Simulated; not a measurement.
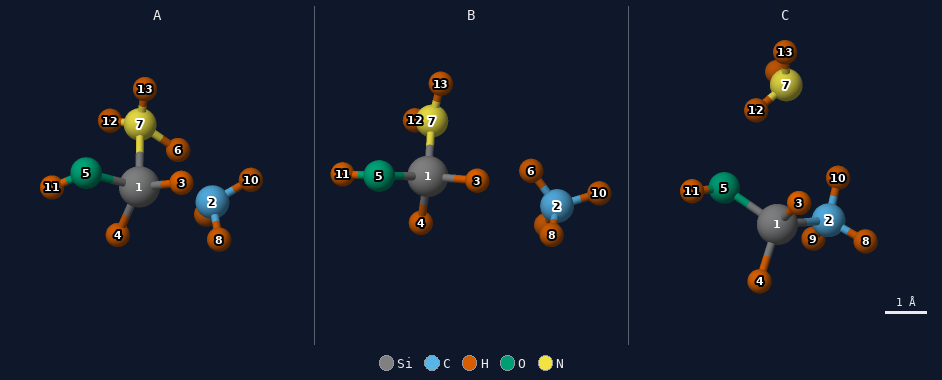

Three geometries of CH9NOSi: a saddle point and the two minima that it joins, in shuffled order. Style: ball-and-stick. Shown at a tilt. Sticks join atoms that are closer than about 1.2 times the sum of their covalent radii (a little more with hydrogen).

Stationary points at PBE0-D4/def2-TZVP, single-point energies with CCSD(T)/CBS, SPW92 (LDA), PBE-QIDH (def2-TZVPP where no basis is named). The energies are electronic, without zero-point or thermal terms, and both ends are the minima reached downhill from the saddle, with any fragments still in contact. CCSD(T)/CBS stands for a frozen-core estimate: MP2 correlation extrapolated from def2-TZVPP and def2-QZVPP, CCSD(T) minus MP2 from the smaller set.

> Which frame is the transition state, what reaction does it lead through, and what barrier is to be expected?

Frame A is the saddle point. Counted by bonded pieces, C holds CH₆OSi + NH₃ and B holds CH₄ + SiH₅NO. From C over the saddle to B, bonds form: Si1–N7 (3.80 → 1.87 → 1.71 Å), C2–H6 (4.05 → 1.54 → 1.09 Å). Bonds break: Si1–C2 (1.85 → 2.30 → 3.94 Å), H6–N7 (1.01 → 1.18 → 2.92 Å). The saddle has one imaginary mode, 1251i cm⁻¹. With CCSD(T)/CBS the barrier is 51.3 kcal/mol from C and 64.7 kcal/mol from B, and B lies 13.4 kcal/mol below C.

| level | barrier from C (kcal/mol) | barrier from B (kcal/mol) | B less C (kcal/mol) |
| --- | --- | --- | --- |
| CCSD(T)/CBS | 51.3 | 64.7 | −13.4 |
| SPW92 (LDA) | 35.5 | 46.8 | −11.3 |
| PBE-QIDH | 49.5 | 62.7 | −13.1 |

Against CCSD(T)/CBS, PBE-QIDH comes closest on the barrier from C (−1.8 kcal/mol) and SPW92 (LDA) misses most (−15.8 kcal/mol).

Limits of the set-up: the start holds two separate molecules, 2.2 Å apart at their closest, whose relative position is a soft coordinate.

Time and hardware: 9 of the runs behind this (inputs of 13 atoms) needed 2.6 s to 6.4 min of wall time each (median 12 s), on 4 threads of Intel Xeon at 2.5 GHz. Launch command: `dft run in.yaml --threads 4 --pin off --events-out ev --progress --plain --max-ram 9574MiB`. The hosts were shared with other jobs. The program was a development build.
